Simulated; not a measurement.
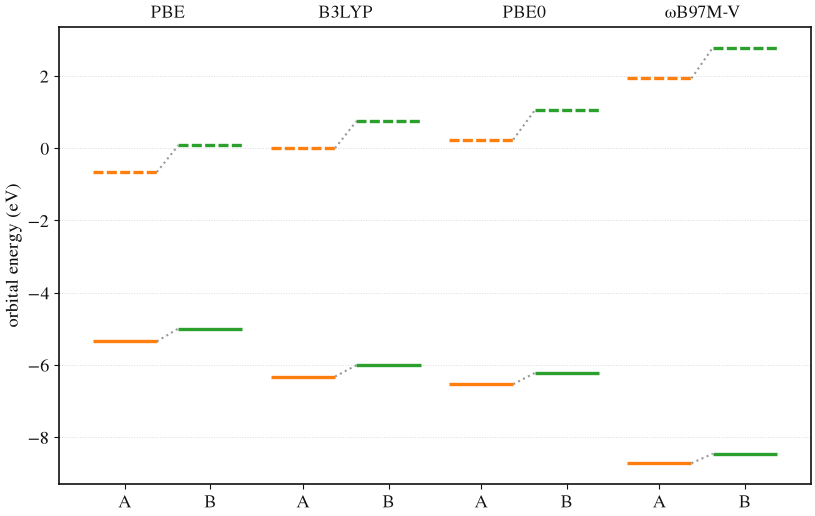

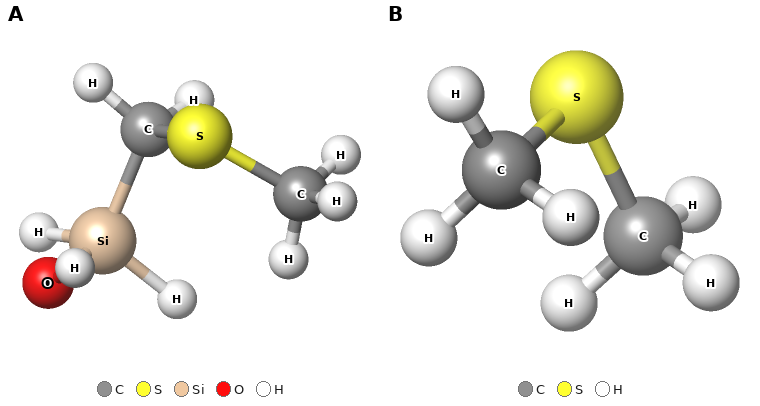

One change: A, C₂H₈OSSi (SMILES CSC[SiH2]O), becomes B, C₂H₆S (SMILES CSC). SiH₃O (bound through Si) on C is replaced by H. HOMO (solid) and LUMO (dashed) computed in def2-TZVPP at PBE0-D4/def2-TZVP geometries, both minima by their frequencies, gas phase. Empty levels above zero depend strongly on the basis.

What does the change do to HOMO and LUMO?

Answer. PBE: the HOMO rises by 0.35 eV, the LUMO rises by 0.74 eV, and the separation goes from 4.69 to 5.07 eV. B3LYP: the HOMO rises by 0.32 eV, the LUMO rises by 0.75 eV, and the separation goes from 6.32 to 6.75 eV. PBE0: the HOMO rises by 0.31 eV, the LUMO rises by 0.81 eV, and the separation goes from 6.77 to 7.27 eV. ωB97M-V: the HOMO rises by 0.27 eV, the LUMO rises by 0.85 eV, and the separation goes from 10.65 to 11.24 eV.

Do the functionals agree on the effect?

Answer. They agree on the direction for both levels; the HOMO shift lies between 0.27 and 0.35 eV and the LUMO shift between 0.74 and 0.85 eV, while the separations themselves differ by up to 6.2 eV between functionals.

Note: one conformer of each flexible molecule.
